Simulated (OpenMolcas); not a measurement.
# MP2/pcseg-0 run of C3H8S (2-propanethiol)

Aim: the energy change on altering one bond length of C3H8S (2-propanethiol) at MP2/pcseg-0, from 2 runs. 

The results are computed with OpenMolcas 26.06.

### 1 The system as given

C3H8S has 12 atoms, charge 0, and is taken as a singlet. SMILES: `CC(C)S`. Geometry: relaxed at PBE0-D4/def2-TZVP.

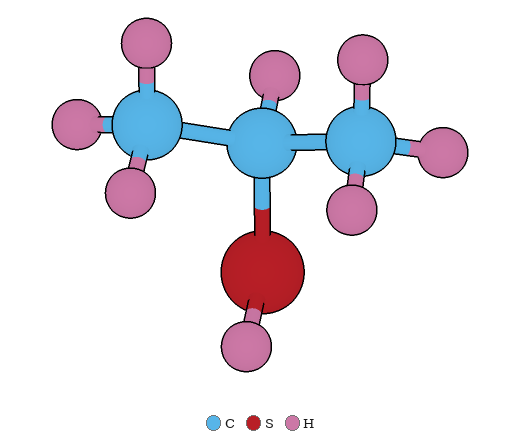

The structure, seen from a chosen angle (carbon blue, sulfur red, hydrogen pink).

### 2 A single-point energy at MP2/pcseg-0

Contents of geom.xyz:

```xyz
12

C     -0.718200     0.903300    -0.645500
C      0.229200    -0.261600    -0.424100
C      0.999400    -0.139100     0.877800
S     -0.623700    -1.866000    -0.560300
H     -1.246200     0.810700    -1.595000
H     -1.464100     0.948900     0.153100
H     -0.167900     1.849300    -0.642300
H      0.939900    -0.306500    -1.256300
H      1.569200     0.795200     0.898300
H      0.314200    -0.130300     1.730200
H      1.691000    -0.971700     1.009800
H     -1.445700    -1.687500     0.488200
```

Contents of job.input:

```
* C3H8S MP2

&GATEWAY
 BasLib=$CurrDir
 Coord=geom.xyz
 Basis=pcseg-0
 Group=NoSym

&SEWARD

&SCF
 PrOrbitals=1 1

&MBPT2
 Frozen=8
```

The basis set pcseg-0 is read from a file made from the Basis Set Exchange's data (not shown).

Run with:

```sh
$ export MOLCAS_MEM=1860
$ pymolcas job.input > job.log
```

The log of the run, cut to the lines that bear on the results:

```text
--- Start Module: gateway ---
[...]
       Convergence after  10 Iterations
[...]
      Dipole Moment (debye):
[... 19 lines left out ...]
WARNING!
[... 13 lines left out ...]
      Nuclear repulsion energy =  170.63455973
[...]
       Reference weight ( Cref**2 )         =        0.88535
::    Total MBPT2 energy                             -515.2668795912
[...]
      Total MBPT2 calculations                           0.07      0.09
--- Stop Module: mbpt2 /rc=_RC_ALL_IS_WELL_ ---
[...]
```

Run time: 2.3 s. Hardware: 1 thread of Arm Neoverse V1, shared host; peak memory 0.39 GiB.

### 3 The distorted shape, same level

Contents of geom.xyz:

```xyz
12

C     -0.504993     1.304366    -0.611453
C      0.442407     0.139466    -0.390053
C      1.212607     0.261966     0.911847
S     -0.623700    -1.866000    -0.560300
H     -1.032993     1.211766    -1.560953
H     -1.250893     1.349966     0.187147
H      0.045307     2.250366    -0.608253
H      1.153107     0.094566    -1.222253
H      1.782407     1.196266     0.932347
H      0.527407     0.270766     1.764247
H      1.904207    -0.570634     1.043847
H     -1.445700    -1.687500     0.488200
```

Contents of job.input:

```
* C3H8S MP2
&GATEWAY
BasLib
$CurrDir
Coord
geom.xyz
Basis
pcseg-0
Group
NoSym
&SEWARD
&SCF
PrOrbitals
1 1
&MBPT2
Frozen
8
```

The basis set pcseg-0 is read from a file made from the Basis Set Exchange's data (not shown).

Run with:

```sh
$ export MOLCAS_MEM=1860
$ pymolcas job.input > job.log
```

The log of the run, cut to the lines that bear on the results:

```text
--- Start Module: gateway ---
[...]
       Convergence after  11 Iterations
[...]
      Dipole Moment (debye):
[... 19 lines left out ...]
WARNING!
[... 13 lines left out ...]
      Nuclear repulsion energy =  157.70310316
[...]
       Reference weight ( Cref**2 )         =        0.87735
::    Total MBPT2 energy                             -515.2481412749
[...]
      Total MBPT2 calculations                           0.08      0.09
--- Stop Module: mbpt2 /rc=_RC_ALL_IS_WELL_ ---
[...]
```

It took 2.4 s on 1 thread of Arm Neoverse V1, shared host; peak memory 0.39 GiB.

### 4 Outcome

Level: MP2/pcseg-0, 8 core orbitals frozen.

```
                                                         quantity          value
                                        first shape: total energy  -515.26688 Eh
                  first shape: dipole moment (mean-field density)         2.23 D
                 first shape: HOMO energy (Hartree–Fock orbitals)       -9.83 eV
                 first shape: LUMO energy (Hartree–Fock orbitals)        4.59 eV
               first shape: HOMO–LUMO gap (Hartree–Fock orbitals)       14.43 eV
         first shape: correlation energy (8 core orbitals frozen)     -337.8 mEh
                                    distorted shape: total energy  -515.24814 Eh
              distorted shape: dipole moment (mean-field density)         3.25 D
             distorted shape: HOMO energy (Hartree–Fock orbitals)       -9.64 eV
             distorted shape: LUMO energy (Hartree–Fock orbitals)        2.87 eV
           distorted shape: HOMO–LUMO gap (Hartree–Fock orbitals)       12.52 eV
     distorted shape: correlation energy (8 core orbitals frozen)     -342.3 mEh
energy change with the C2–S4 bond stretched from 1.822 to 2.278 Å       0.510 eV
```

In words: With the C2–S4 bond stretched from 1.822 to 2.278 Å the energy rises by 0.51 eV (11.8 kcal/mol). The first shape isn't relaxed at this level, so the change isn't measured from a minimum. Mulliken charges (distorted shape) of the mean-field density run from -0.63 on C3 to +0.30 on H8; they depend strongly on the basis.
